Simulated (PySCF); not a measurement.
C₅H₁₁N₂PSi (SMILES Cc1nn([SiH](C)C)cp1)

Input

```
{"job": {"kind": "nmr", "xc": "PBE0", "basis": "pcSseg-1"}, "charge": 0, "multiplicity": 1}
C      3.263160     0.738927    -0.149692
C      2.101358    -0.135602    -0.475665
N      0.905671     0.174665    -0.061202
N     -0.001139    -0.721599    -0.447663
Si    -1.660975    -0.379300     0.073410
C     -2.131698     1.294122    -0.682142
C     -1.638799    -0.347244     1.968484
C      0.493109    -1.742874    -1.171548
P      2.186134    -1.641203    -1.424377
H      3.732884     1.097607    -1.064888
H      4.008356     0.179566     0.414739
H      2.928164     1.588596     0.440299
H     -2.439409    -1.498924    -0.473893
H     -2.137364     1.252519    -1.767798
H     -1.419915     2.060230    -0.386439
H     -3.118129     1.609865    -0.357940
H     -2.610679    -0.079014     2.370175
H     -1.366100    -1.315391     2.379277
H     -0.914760     0.377986     2.329956
H     -0.185019    -2.502254    -1.516131
```

Launched as:

```sh
OMP_NUM_THREADS=1 python probes_run.py task.json out
```

Geometry: GFN2-xTB.

Level of theory: PySCF 2.14.0, PBE0/pcSseg-1, SCF density, gas phase, non-relativistic.

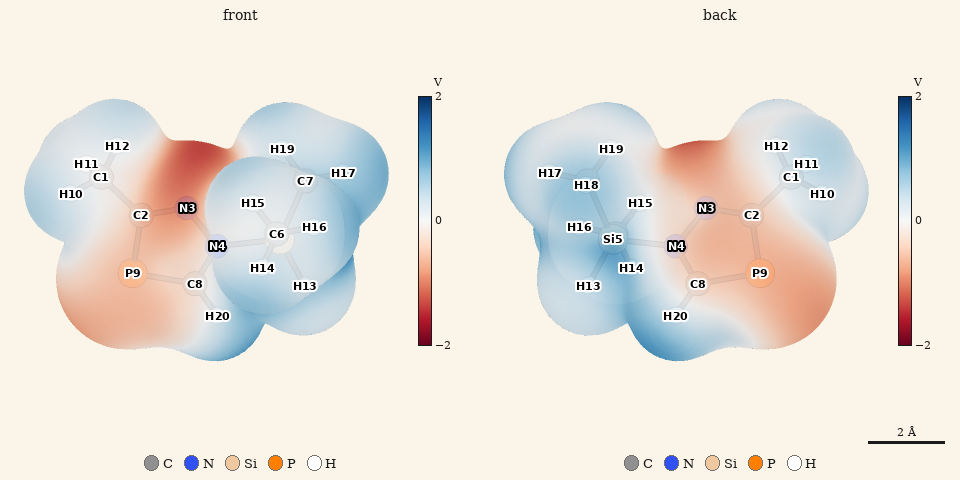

Figure 1. The electrostatic potential painted on the density surface at 0.002 e/bohr³, seen from the front and from behind; the colour scale runs from red (negative) to blue (positive).

Where is the surface potential most negative and most positive?

The most negative region (about −1.3 V) lies over N3, the most positive (about +1.5 V) over Si5. N3 is a likely acceptor of a hydrogen bond.

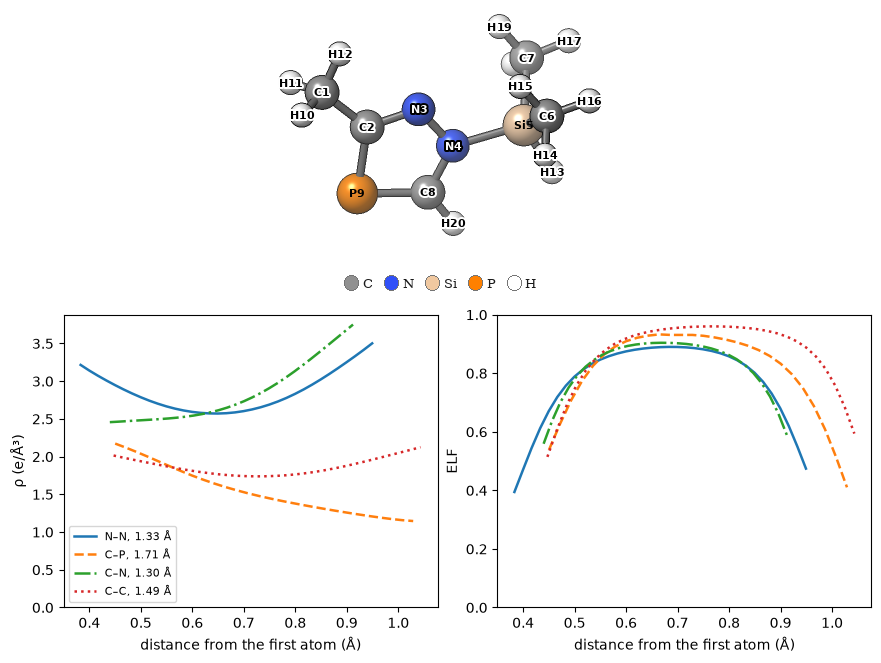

Figure 2. Electron density and electron localisation function along straight lines between neighbouring atoms. The curves leave out the atomic cores. The structure is drawn too.

Compare the contacts.

N–N (1.33 Å): ρ is about 2.6 e/Å³ halfway; the ELF peaks at about 0.90 between the atoms; a covalent bond.
C–P (1.71 Å): ρ is about 1.3 e/Å³ halfway; the ELF peaks at about 0.95 between the atoms; a covalent bond.
C–N (1.30 Å): the density is about 2.6 e/Å³ at the midpoint; the ELF peaks at about 0.90 between the atoms: localised, covalent bonding.
C–C (1.49 Å): ρ at the midpoint is about 1.7 e/Å³; the ELF peaks at about 0.95 between the atoms; a covalent bond.

The PBE0/pcSseg-1 NMR shielding run behind this (20 atoms in its input) needed 54 s on one thread of Arm Neoverse V1, with a peak memory of 1.1 GiB. The host was shared with other jobs.
